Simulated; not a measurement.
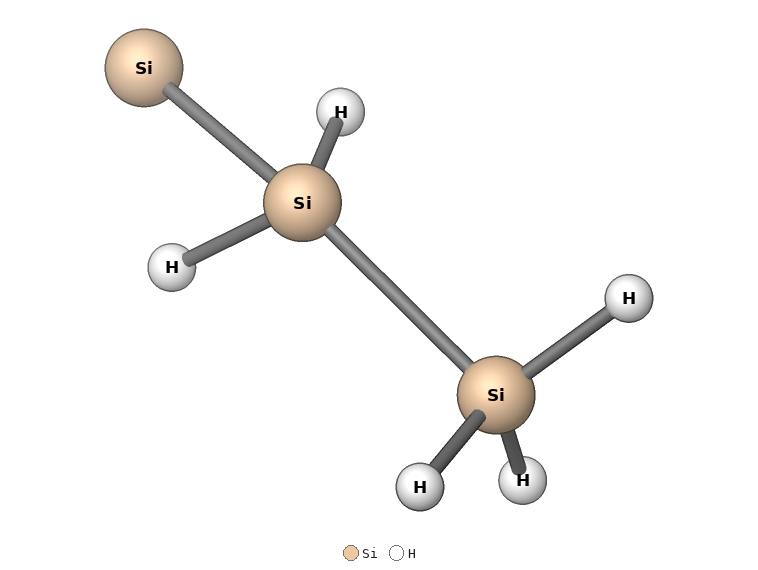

State: charge +1, singlet. The geometry was computed by an optimisation with PBE0-D4/def2-TZVP. No frequency run is at hand to confirm it as a minimum. Properties computed with RKS PBE0-D4/def2-TZVPP.

### Estimate the HOMO energy (Kohn–Sham orbital).

−12.46 eV.

### Estimate the dispersion correction.

−13.1 kJ/mol.

### What is the HOMO–LUMO gap?

5.07 eV.

Time and hardware: the PBE0-D4/def2-TZVPP run behind this (8 atoms in its input) took 3.1 s of wall time on 2 threads of Arm Neoverse V1. The host was shared, and the program was a development build.
